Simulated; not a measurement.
# Phonon sideband, S = 6.5

A model of a colour centre with displaced harmonic modes; the modes are chosen for illustration and stand for no material. The left panel shows one vibration and how strongly an electronic transition excites it, the right one the spectrum that follows at 600 K. The transition without any vibration lies at 1.193 eV (dashed).

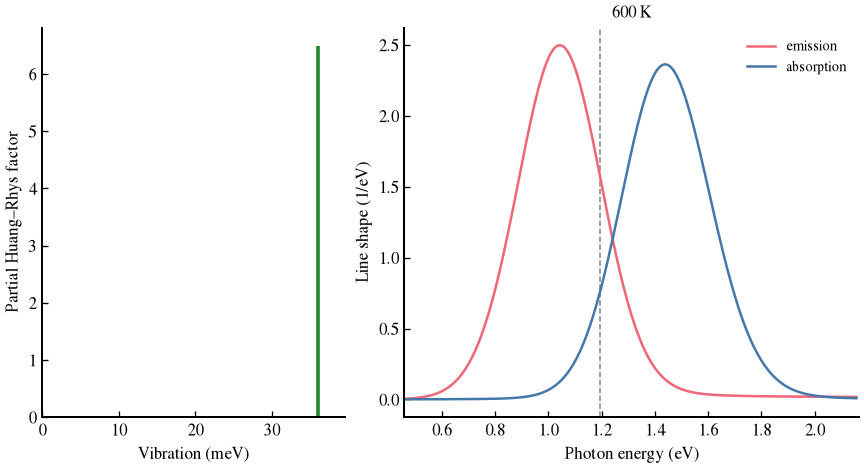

The Huang–Rhys factor is 6.49, the mean number of quanta that the transition leaves behind at low temperature, and the relaxation energy 0.23 eV. At absolute zero the zero-phonon line has a share exp(−6.49) = 0.0015 of the line shape, before the factor of the photon energy that emission and absorption add, so the spectrum is all sideband. Emission peaks at 1.044 eV and absorption at 1.437 eV, on either side of the zero-phonon line.

Unless a measurement is named, the values are calculated.

Cost of the run (sum-sidebands (post-processing)): 0.18 s of wall time on 1 thread of Arm Neoverse N1, shared host.
